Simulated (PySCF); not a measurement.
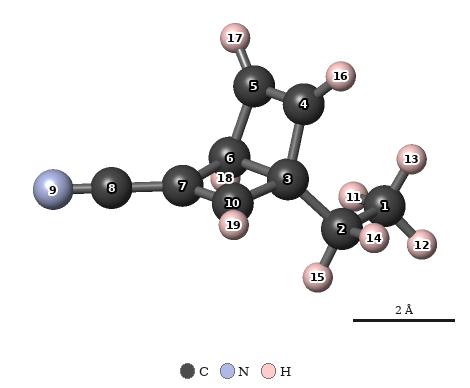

The structure as given in the input (ball-and-stick view, seen at a tilt; atoms are numbered from 1 in the order of the input). Bond lengths as drawn: C–C 1.34 to 1.57 Å, C–H 1.09 to 1.10 Å and C–N 1.16 Å.

# NMR shielding calculation, with input and output: C₉H₉N

- system: C₉H₉N
- method: GIAO PBE0/pcSseg-1 NMR shielding, non-relativistic, IEF-PCM chloroform (PySCF 2.14.0)

The geometry comes from this level: PBE0-D3(BJ)/def2-SVP. It belongs to a series of runs on one base structure; here: solvent chloroform. Figures and captions count atoms from 1; the log counts them from 0 in places.

### The input
```
{"job": {"kind": "nmr", "xc": "PBE0", "basis": "pcSseg-1", "solvent": "chloroform", "pop": false}, "charge": 0, "multiplicity": 1}
C     -2.202593    -0.525874     0.548790
C     -1.277632    -0.933901    -0.586012
C     -0.008509    -0.111606    -0.673221
C     -0.059507     1.407614    -0.516465
C      0.839680     1.437331     0.477234
C      1.056173    -0.064420     0.478223
C      2.032590    -0.608180    -0.561505
C      3.417784    -0.900374    -0.485525
N      4.549904    -1.140151    -0.392637
C      1.122231    -0.626847    -1.554279
H     -1.697044    -0.600466     1.524334
H     -3.092132    -1.171850     0.584693
H     -2.543686     0.514654     0.438121
H     -1.806476    -0.850120    -1.552421
H     -0.997102    -1.996146    -0.486377
H     -0.604540     2.178170    -1.068058
H      1.313202     2.239999     1.047239
H      0.923319    -0.636319     1.407780
H      1.178156    -0.881152    -2.615328
```

The first line tells a small driver script what to run in PySCF; the rest is the geometry in Å.

Hardware: 1 CPU thread, shared host.

Command:
```bash
OMP_NUM_THREADS=1 python <driver script> task.json out
```

### The program's output
```
coarse grid: 16416 points
cycle   1  E = -402.3544549031  dE =  1.603e+00  |g| = 4.736e-01  |ddm| = 4.210e+00
cycle   2  E = -402.2679315323  dE =  8.652e-02  |g| = 8.003e-01  |ddm| = 1.235e+00
cycle   3  E = -402.4060297113  dE = -1.381e-01  |g| = 1.639e-01  |ddm| = 7.817e-01
cycle   4  E = -402.4119306091  dE = -5.901e-03  |g| = 4.248e-02  |ddm| = 1.650e-01
cycle   5  E = -402.4123280884  dE = -3.975e-04  |g| = 1.119e-02  |ddm| = 5.348e-02
cycle   6  E = -402.4123575542  dE = -2.947e-05  |g| = 2.482e-03  |ddm| = 1.479e-02
cycle   7  E = -402.4123588682  dE = -1.314e-06  |g| = 7.346e-04  |ddm| = 2.935e-03
final grid: 160216 points
cycle   8  E = -402.4743260801  dE = -4.510e-05  |g| = 7.364e-03  |ddm| = 5.750e-02
cycle   9  E = -402.4743227451  dE =  3.335e-06  |g| = 8.377e-03  |ddm| = 1.792e-02
cycle  10  E = -402.4743402198  dE = -1.747e-05  |g| = 1.089e-03  |ddm| = 9.305e-03
cycle  11  E = -402.4743404432  dE = -2.233e-07  |g| = 5.067e-04  |ddm| = 1.258e-03
cycle  12  E = -402.4743404947  dE = -5.150e-08  |g| = 1.367e-04  |ddm| = 4.886e-04
cycle  13  E = -402.4743404986  dE = -3.947e-09  |g| = 3.336e-05  |ddm| = 1.485e-04
cycle  14  E = -402.4743404989  dE = -2.398e-10  |g| = 1.057e-05  |ddm| = 4.141e-05
```

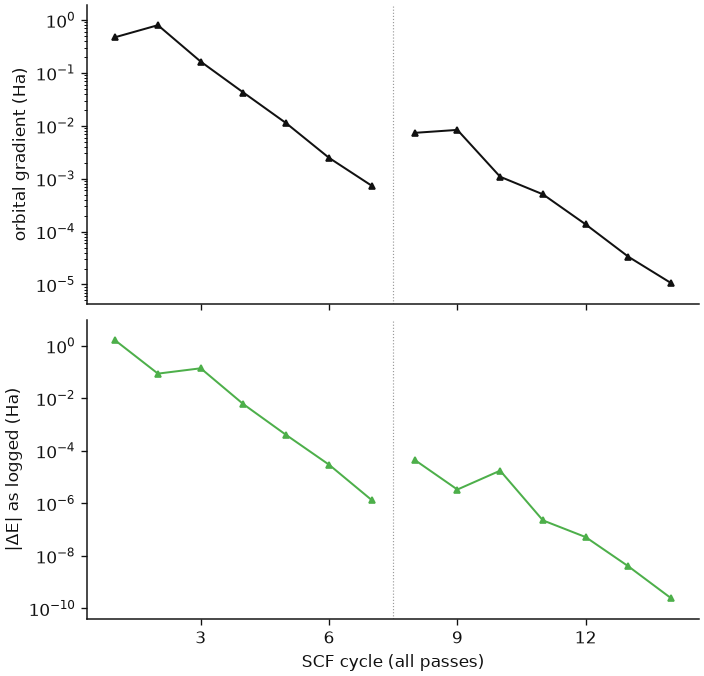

Convergence of the self-consistent field: orbital gradient and size of the energy change against the SCF cycle. The dotted line marks the change from a coarse to the final integration grid. The first 7 cycles use a coarse grid, the final grid takes over at cycle 8, and the field converges after 14 cycles in all.

```
converged SCF energy = -402.4743404989

GIAO shielding tensors (ppm)
atom      isotropic    diamagn.    paramagn.     s11        s22        s33       span
  0 C      172.575     246.711     -74.135    164.558    168.434    184.735     20.177
  1 C      159.895     241.820     -81.925    152.720    156.477    170.488     17.768
  2 C      119.752     247.832    -128.080     93.862    122.831    142.564     48.702
  3 C       30.546     250.569    -220.023    -87.227     27.890    150.975    238.203
  4 C       30.820     253.411    -222.590    -90.228     23.221    159.468    249.696
  5 C      128.907     247.803    -118.896    105.408    137.195    144.119     38.711
  6 C       53.508     259.549    -206.041    -56.724     60.042    157.205    213.928
  7 C       61.883     257.370    -195.487    -58.166    -49.040    292.855    351.020
  8 N      -47.996     341.862    -389.859   -192.636   -163.572    212.219    404.855
  9 C        5.724     247.375    -241.651   -114.105    -16.667    147.944    262.049
 10 H       30.541      29.885       0.655     25.732     30.020     35.870     10.138
 11 H       30.179      26.842       3.337     25.603     27.170     37.765     12.162
 12 H       30.326      29.253       1.072     25.981     29.054     35.942      9.961
 13 H       29.208      28.522       0.686     24.472     27.869     35.282     10.810
 14 H       29.714      29.237       0.477     25.196     29.109     34.836      9.639
 15 H       24.421      31.145      -6.723     23.803     24.126     25.335      1.532
 16 H       24.183      30.944      -6.761     22.848     24.450     25.252      2.404
 17 H       27.344      30.873      -3.529     24.887     27.952     29.192      4.306
 18 H       23.521      31.027      -7.506     21.751     23.492     25.320      3.569
```

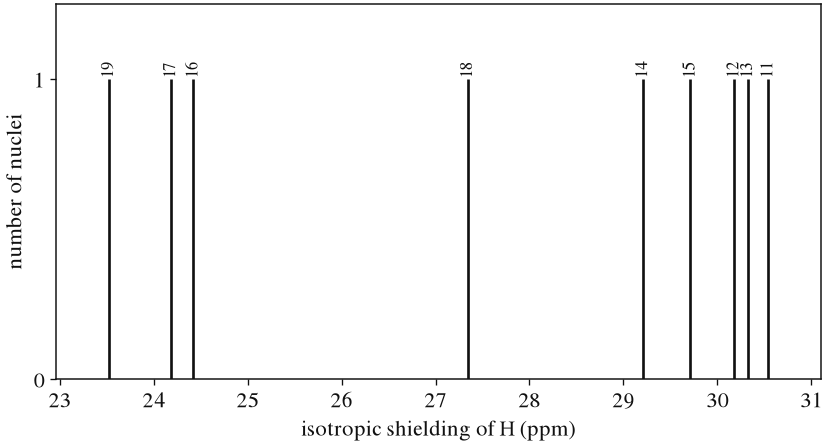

Isotropic shieldings of the hydrogen nuclei in this fixed geometry, labelled by atom number; shielding grows to the right, so chemical shift grows to the left. The least shielded is H19 (23.5 ppm), the most shielded H11 (30.5 ppm).

### Results in brief

| quantity | value |
| --- | --- |
| outcome | converged |
| total energy | −402.474340 hartree |
| HOMO | −7.44 eV |
| LUMO | −1.63 eV |
| dipole moment | 5.84 D |
| isotropic shielding, C | 5.7 to 172.6 ppm |
| isotropic shielding, N | −48.0 ppm |
| isotropic shielding, H | 23.5 to 30.5 ppm |
| wall time | 35 s |
| peak memory | 1.1 GiB |

Hardware used: one thread of AMD EPYC 7R43. The machine was shared with other jobs.
